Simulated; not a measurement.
## Run report: C₄H₁₁As, geometry relaxation

The run: geometry relaxation of C₄H₁₁As. Method and program: MP2/6-311G, RHF, sfX2C.

The geometry comes from this level: PBE0-D4/def2-TZVP. Figures and captions count atoms from 1; the log counts them from 0 in places.

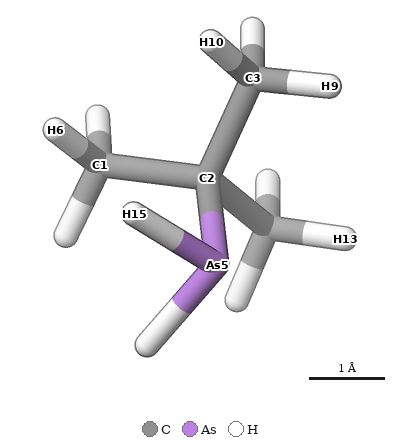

**Figure 1.** The starting structure (stick view, seen at a tilt; atoms are numbered from 1 in the order of the input). Bond lengths as drawn: As–C 2.00 Å, As–H 1.53 Å, C–C 1.52 Å and C–H 1.09 to 1.10 Å.

Key numbers:

| quantity | value |
| --- | --- |
| outcome | converged |
| total energy | −2415.004134 hartree |
| SCF energy | −2414.068369 hartree |
| MP2 energy | −2415.004134 hartree |
| correlation energy | −0.935765 hartree |
| basis functions | 124 |
| largest force | 0.009 eV/Å |
| SCF solution under orbital rotations | stable |
| HOMO of the SCF reference | −9.45 eV |
| LUMO of the SCF reference | 3.31 eV |
| hardware | 1 thread of Arm Neoverse N1, 24 GiB of memory available, shared host |
| wall time | 2.1 min |
| peak memory | 0.38 GiB |

Notes on the run: basis not made for relativity. The input asks for low accuracy.

Input:
```yaml
crystal:
  periodic: [false, false, false]
  atoms:
    - {symbol: C, position_ang: [-0.717890, 0.539940, -1.081360]}
    - {symbol: C, position_ang: [0.054860, -0.041520, 0.091200]}
    - {symbol: C, position_ang: [1.484990, 0.483340, 0.094820]}
    - {symbol: C, position_ang: [0.055130, -1.563360, 0.022190]}
    - {symbol: As, position_ang: [-0.758180, 0.464170, 1.848200]}
    - {symbol: H, position_ang: [-0.738750, 1.631540, -1.046800]}
    - {symbol: H, position_ang: [-0.245750, 0.243470, -2.026510]}
    - {symbol: H, position_ang: [-1.750400, 0.183790, -1.098030]}
    - {symbol: H, position_ang: [2.061280, 0.083870, 0.933440]}
    - {symbol: H, position_ang: [1.513620, 1.574770, 0.153010]}
    - {symbol: H, position_ang: [1.993890, 0.187820, -0.829660]}
    - {symbol: H, position_ang: [-0.960890, -1.967220, 0.027040]}
    - {symbol: H, position_ang: [0.600330, -2.007020, 0.859390]}
    - {symbol: H, position_ang: [0.538760, -1.895410, -0.903450]}
    - {symbol: H, position_ang: [-0.937310, 1.940600, 1.510000]}
    - {symbol: H, position_ang: [-2.193680, 0.141230, 1.446500]}
basis:
  gaussian:
    orbitals: 6-311G.json
correlation:
  method: mp2
  electrons: all
output: {orbitals: {seedname: orbitals}}
relax:
  escape_saddle: false
hamiltonian:
  pseudopotentials: {relativity: scalar}
accuracy: low
```

Launch command:
```bash
dft run molecule.yaml --threads 1 --pin off --max-ram 3480MiB --events-out events.jsonl --progress --plain --runs-dir runs
```

What the program printed:
```
The last accepted step is kept in runs//last_step.txt (removed where the run ends without a failure and the disk answers)
Functional definition: HF
  name "HF"
  exchange = exact_x
  correlation = 0
these checks for a lower state are left out or cut short: cluster_reference
1298 factors; integrals over basis functions are off by at most 4.1e-4 eV
mean field evaluation 1: about -65686.3605 eV, gradient 3.3e1 eV
mean field evaluation 2: about -65686.7155 eV, gradient 3.3e1 eV
mean field evaluation 4: about -65690.0998 eV, gradient 3.9e0 eV
mean field evaluation 8: about -65690.1540 eV, gradient 2.0e-4 eV
mean field -65690.15395077 eV, -2414.0686313051 hartree, gradient 2.2e-6 eV, S^2 0.000000; 0 other end points of the search recorded, 0 dependent functions left out
reference -65690.15395077 eV, -2414.0686313051 hartree; 34, 34 occupied and 90, 90 virtual orbitals, 1298 factors
second order -25.43320566 eV of doubles, -0.00000000 eV of singles
the calculation of the forces begins
relax step   1: F+E_penalty+E_count = -65715.58715643 eV  Δ(F+E_penalty+E_count) = +0.000e0 eV  max|allowed force component| = 4.869e-1 eV/Å  Δτ_max = 0.0000 Å  (45 SCF iters, accepted)
these checks for a lower state are left out or cut short: starts, cluster_reference, orbital_swaps, neighbouring_geometries, increment
1298 factors; integrals over basis functions are off by at most 4.2e-4 eV
mean field evaluation 16: about -65690.1408 eV, gradient 7.6e-1 eV
mean field -65690.14278431 eV, -2414.0682209456 hartree, gradient 1.4e-6 eV, S^2 0.000000; 0 other end points of the search recorded, 0 dependent functions left out
reference -65690.14278431 eV, -2414.0682209456 hartree; 34, 34 occupied and 90, 90 virtual orbitals, 1298 factors
second order -25.46077118 eV of doubles, -0.00000000 eV of singles
the calculation of the forces begins
relax step   2: F+E_penalty+E_count = -65715.60355549 eV  Δ(F+E_penalty+E_count) = -1.640e-2 eV  max|allowed force component| = 2.683e-1 eV/Å  Δτ_max = 0.0585 Å  (46 SCF iters, accepted)
these checks for a lower state are left out or cut short: starts, cluster_reference, orbital_swaps, neighbouring_geometries, increment
1298 factors; integrals over basis functions are off by at most 4.2e-4 eV
mean field evaluation 32: about -65690.1493 eV, gradient 1.4e-6 eV
mean field -65690.14925144 eV, -2414.0684586081 hartree, gradient 1.4e-6 eV, S^2 0.000000; 0 other end points of the search recorded, 0 dependent functions left out
reference -65690.14925144 eV, -2414.0684586081 hartree; 34, 34 occupied and 90, 90 virtual orbitals, 1298 factors
second order -25.46057248 eV of doubles, -0.00000000 eV of singles
the calculation of the forces begins
relax step   3: F+E_penalty+E_count = -65715.60982392 eV  Δ(F+E_penalty+E_count) = -6.268e-3 eV  max|allowed force component| = 8.689e-2 eV/Å  Δτ_max = 0.0287 Å  (47 SCF iters, accepted)
these checks for a lower state are left out or cut short: starts, cluster_reference, orbital_swaps, neighbouring_geometries, increment
1298 factors; integrals over basis functions are off by at most 4.2e-4 eV
mean field -65690.14641277 eV, -2414.0683542888 hartree, gradient 2.7e-6 eV, S^2 0.000000; 0 other end points of the search recorded, 0 dependent functions left out
reference -65690.14641277 eV, -2414.0683542888 hartree; 34, 34 occupied and 90, 90 virtual orbitals, 1298 factors
second order -25.46380185 eV of doubles, -0.00000000 eV of singles
the calculation of the forces begins
relax step   4: F+E_penalty+E_count = -65715.61021462 eV  Δ(F+E_penalty+E_count) = -3.907e-4 eV  max|allowed force component| = 2.321e-2 eV/Å  Δτ_max = 0.0052 Å  (33 SCF iters, accepted)
these checks for a lower state are left out or cut short: starts, cluster_reference, orbital_swaps, neighbouring_geometries, increment
1298 factors; integrals over basis functions are off by at most 4.2e-4 eV
mean field -65690.14681469 eV, -2414.0683690590 hartree, gradient 1.6e-6 eV, S^2 0.000000; 0 other end points of the search recorded, 0 dependent functions left out
reference -65690.14681469 eV, -2414.0683690590 hartree; 34, 34 occupied and 90, 90 virtual orbitals, 1298 factors
second order -25.46344938 eV of doubles, -0.00000000 eV of singles
the calculation of the forces begins
relax step   5: F+E_penalty+E_count = -65715.61026407 eV  Δ(F+E_penalty+E_count) = -4.945e-5 eV  max|allowed force component| = 8.376e-3 eV/Å  Δτ_max = 0.0020 Å  (33 SCF iters, accepted)
these checks for a lower state are left out or cut short: cluster_reference
1298 factors; integrals over basis functions are off by at most 4.2e-4 eV
mean field evaluation 64: about -65690.1468 eV, gradient 2.2e-6 eV
```

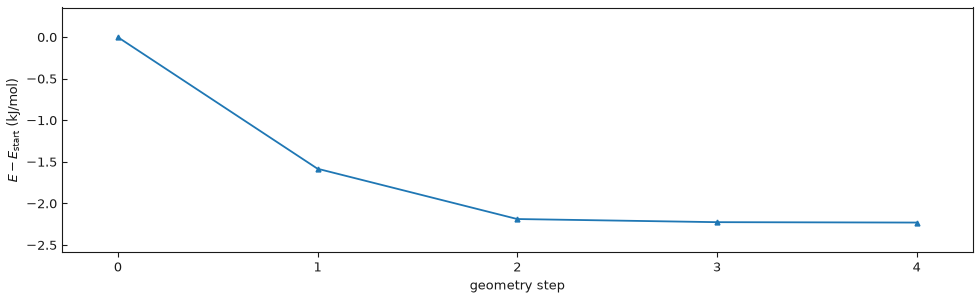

**Figure 2.** Progress of the relaxation, step by step (the first geometry is step 0 here and step 1 in the log).

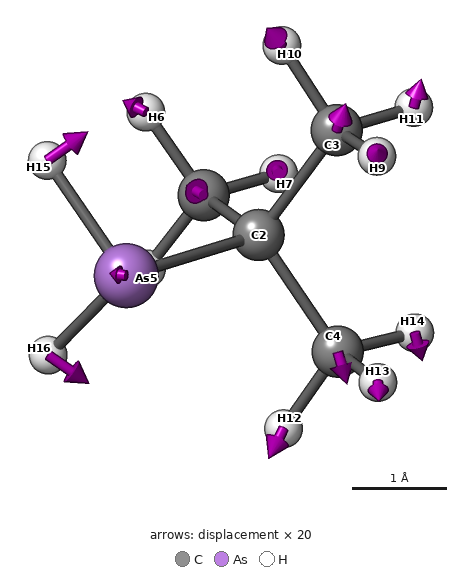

**Figure 3.** The starting structure with the displacements as pink arrows, magnified 20 times (ball-and-stick view, seen at a tilt). The two geometries are laid on each other by the best rigid fit. Over 4 geometry steps the energy falls by 2.23 kJ/mol. Largest force component: 0.49 eV/Å at the start, 0.0084 eV/Å at the end. The largest moves after the best rigid fit, 0.028 Å, are those of H15 and H16. By element the largest moves are H 0.028 Å, C 0.020 Å, As 0.010 Å. Distances before and after: C1–C2 1.520 → 1.539 Å, As5–H15 1.525 → 1.518 Å. Among the angles that change: H15–As5–H16 92.1° → 94.4°. (Atoms are counted from 1 in the order of the input.)

```
mean field -65690.14681469 eV, -2414.0683690590 hartree, gradient 1.6e-6 eV, S^2 0.000000; 1 other end points of the search recorded, 0 dependent functions left out
reference -65690.14681469 eV, -2414.0683690590 hartree; 34, 34 occupied and 90, 90 virtual orbitals, 1298 factors
second order -25.46344938 eV of doubles, -0.00000000 eV of singles
the calculation of the forces begins
Total energy: -65715.61026407 eV, -2415.0041335641 hartree
Relativity: scalar
Atom 0 at    -0.729212     0.548355    -1.095475 Å, force    -0.000463     0.000559    -0.006582 eV/Å
Atom 1 at     0.053599    -0.040634     0.091111 Å, force    -0.003534     0.002182     0.008376 eV/Å
Atom 2 at     1.499954     0.493586     0.099054 Å, force     0.004102     0.000935    -0.000709 eV/Å
Atom 3 at     0.050529    -1.581113     0.025432 Å, force     0.000567    -0.004139    -0.000888 eV/Å
Atom 4 at    -0.766605     0.470082     1.846503 Å, force     0.004179    -0.002766    -0.006018 eV/Å
Atom 5 at    -0.748478     1.643335    -1.051512 Å, force     0.000445    -0.002775     0.000736 eV/Å
Atom 6 at    -0.250441     0.247282    -2.039491 Å, force    -0.001632     0.001005     0.003827 eV/Å
Atom 7 at    -1.764630     0.188998    -1.103038 Å, force     0.002733     0.000483     0.000852 eV/Å
Atom 8 at     2.068309     0.087551     0.944204 Å, force    -0.001979     0.000521    -0.002098 eV/Å
Atom 9 at     1.517395     1.588363     0.166330 Å, force    -0.000482    -0.002643    -0.000288 eV/Å
Atom 10 at     2.006460     0.198963    -0.830724 Å, force    -0.002822     0.000799     0.002893 eV/Å
Atom 11 at    -0.972791    -1.976052     0.039698 Å, force     0.002330     0.001364    -0.000132 eV/Å
Atom 12 at     0.599044    -2.015388     0.869653 Å, force    -0.001089     0.001788    -0.002053 eV/Å
Atom 13 at     0.532551    -1.910972    -0.905529 Å, force    -0.001827     0.002236     0.002944 eV/Å
Atom 14 at    -0.910223     1.941970     1.504154 Å, force     0.001182     0.002268    -0.000344 eV/Å
Atom 15 at    -2.185451     0.115684     1.439610 Å, force    -0.001711    -0.001816    -0.000518 eV/Å
Dipole moment:     0.032585    -0.014904    -0.222087 e Å
Checks for a lower state left out: cluster_reference
```

Trajectory as extended XYZ (Å, eV, eV/Å), 5 frames, from step=1 to step=5:
```
16
Properties=species:S:1:pos:R:3:forces:R:3 step=1 energy=-65715.58716
C    -0.7179    0.5399   -1.0814   -0.2590   0.1940  -0.3579
C     0.0549   -0.0415    0.0912   -0.1284   0.0809   0.2484
C     1.4850    0.4833    0.0948    0.4484   0.1898   0.0243
C     0.0551   -1.5634    0.0222   -0.0244  -0.4869   0.0005
As   -0.7582    0.4642    1.8482   -0.2501   0.1748  -0.0065
H    -0.7388    1.6315   -1.0468   -0.0097   0.1296   0.0355
H    -0.2457    0.2435   -2.0265    0.0861  -0.0573  -0.0817
H    -1.7504    0.1838   -1.0980   -0.1264  -0.0371   0.0296
H     2.0613    0.0839    0.9334    0.0329  -0.0447   0.1127
H     1.5136    1.5748    0.1530   -0.0220   0.1300   0.0315
H     1.9939    0.1878   -0.8297    0.0177  -0.0561  -0.1174
H    -0.9609   -1.9672    0.0270   -0.1306  -0.0253   0.0260
H     0.6003   -2.0070    0.8594    0.0495  -0.0209   0.1135
H     0.5388   -1.8954   -0.9034    0.0628   0.0082  -0.1152
H    -0.9373    1.9406    1.5100    0.1344  -0.0783   0.0287
H    -2.1937    0.1412    1.4465    0.1189  -0.1005   0.0279
16
Properties=species:S:1:pos:R:3:forces:R:3 step=2 energy=-65715.60355
C    -0.7284    0.5478   -1.0951   -0.0659   0.0525  -0.1790
C     0.0528   -0.0398    0.0832   -0.0871   0.0514   0.2683
C     1.4912    0.4948    0.1008    0.2072   0.0311  -0.0663
C     0.0463   -1.5734    0.0274    0.0445  -0.2019  -0.0745
As   -0.7620    0.4671    1.8415   -0.0001  -0.0003   0.0099
H    -0.7491    1.6420   -1.0554    0.0083   0.0310   0.0231
H    -0.2522    0.2485   -2.0404    0.0169  -0.0111  -0.0192
H    -1.7634    0.1903   -1.1068   -0.0271  -0.0196   0.0213
H     2.0583    0.0945    0.9486   -0.0095  -0.0212   0.0243
H     1.5120    1.5889    0.1631   -0.0268   0.0280   0.0038
H     2.0060    0.1981   -0.8232    0.0130  -0.0039  -0.0272
H    -0.9751   -1.9710    0.0366   -0.0356   0.0154   0.0034
H     0.5889   -2.0086    0.8741    0.0158   0.0150   0.0256
H     0.5330   -1.9106   -0.8979    0.0090  -0.0095  -0.0274
H    -0.8794    1.9465    1.5046   -0.1048  -0.0836   0.0033
H    -2.1790    0.0851    1.4389    0.0422   0.1269   0.0107
16
Properties=species:S:1:pos:R:3:forces:R:3 step=3 energy=-65715.60982
C    -0.7286    0.5478   -1.0934   -0.0250   0.0206  -0.0869
C     0.0541   -0.0410    0.0905   -0.0322   0.0208   0.0486
C     1.4987    0.4930    0.0985    0.0685   0.0199   0.0006
C     0.0507   -1.5797    0.0249    0.0050  -0.0711  -0.0027
As   -0.7687    0.4716    1.8454    0.0225  -0.0161   0.0090
H    -0.7487    1.6427   -1.0515    0.0059   0.0037   0.0128
H    -0.2511    0.2477   -2.0387    0.0028  -0.0023   0.0079
H    -1.7641    0.1895   -1.1029   -0.0019  -0.0074   0.0124
H     2.0684    0.0894    0.9439   -0.0094  -0.0072   0.0054
H     1.5180    1.5877    0.1641   -0.0125   0.0037   0.0006
H     2.0079    0.1980   -0.8300   -0.0173  -0.0036   0.0013
H    -0.9719   -1.9763    0.0374   -0.0078   0.0104   0.0008
H     0.5973   -2.0161    0.8692    0.0034   0.0111   0.0060
H     0.5340   -1.9120   -0.9047   -0.0026   0.0174   0.0020
H    -0.9080    1.9454    1.5060   -0.0138  -0.0202  -0.0096
H    -2.1879    0.1123    1.4413    0.0145   0.0204  -0.0083
16
Properties=species:S:1:pos:R:3:forces:R:3 step=4 energy=-65715.61021
C    -0.7290    0.5483   -1.0962   -0.0072   0.0053  -0.0076
C     0.0533   -0.0404    0.0909   -0.0022   0.0010   0.0147
C     1.4993    0.4938    0.0993    0.0197   0.0037  -0.0076
C     0.0501   -1.5806    0.0257    0.0036  -0.0194  -0.0084
As   -0.7654    0.4692    1.8478   -0.0011   0.0015  -0.0232
H    -0.7486    1.6433   -1.0529    0.0023  -0.0022   0.0039
H    -0.2504    0.2473   -2.0405    0.0007  -0.0009   0.0114
H    -1.7646    0.1892   -1.1044    0.0027  -0.0017   0.0040
H     2.0679    0.0882    0.9446   -0.0052  -0.0006  -0.0020
H     1.5172    1.5886    0.1662   -0.0034  -0.0036   0.0001
H     2.0065    0.1990   -0.8302   -0.0051   0.0011   0.0048
H    -0.9731   -1.9760    0.0396    0.0023   0.0044   0.0004
H     0.5983   -2.0153    0.8700   -0.0011   0.0052  -0.0018
H     0.5325   -1.9110   -0.9050   -0.0029   0.0042   0.0049
H    -0.9099    1.9407    1.5049    0.0032   0.0078   0.0034
H    -2.1841    0.1158    1.4404   -0.0063  -0.0057   0.0029
16
Properties=species:S:1:pos:R:3:forces:R:3 step=5 energy=-65715.61026
C    -0.7292    0.5484   -1.0955   -0.0005   0.0006  -0.0066
C     0.0536   -0.0406    0.0911   -0.0035   0.0022   0.0084
C     1.5000    0.4936    0.0991    0.0041   0.0009  -0.0007
C     0.0505   -1.5811    0.0254    0.0006  -0.0041  -0.0009
As   -0.7666    0.4701    1.8465    0.0042  -0.0028  -0.0060
H    -0.7485    1.6433   -1.0515    0.0004  -0.0028   0.0007
H    -0.2504    0.2473   -2.0395   -0.0016   0.0010   0.0038
H    -1.7646    0.1890   -1.1030    0.0027   0.0005   0.0009
H     2.0683    0.0876    0.9442   -0.0020   0.0005  -0.0021
H     1.5174    1.5884    0.1663   -0.0005  -0.0026  -0.0003
H     2.0065    0.1990   -0.8307   -0.0028   0.0008   0.0029
H    -0.9728   -1.9761    0.0397    0.0023   0.0014  -0.0001
H     0.5990   -2.0154    0.8697   -0.0011   0.0018  -0.0021
H     0.5326   -1.9110   -0.9055   -0.0018   0.0022   0.0029
H    -0.9102    1.9420    1.5042    0.0012   0.0023  -0.0003
H    -2.1855    0.1157    1.4396   -0.0017  -0.0018  -0.0005
```

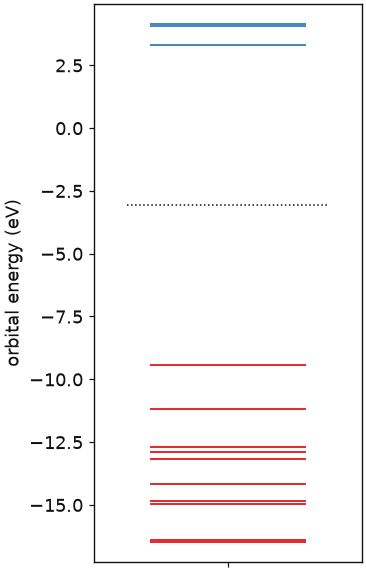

**Figure 4.** Orbital energies near the frontier (SCF reference); the dotted line parts filled from empty levels, and levels within 0.02 eV of each other stand side by side. Highest filled −9.45 eV, lowest empty 3.31 eV, 12.76 eV apart.
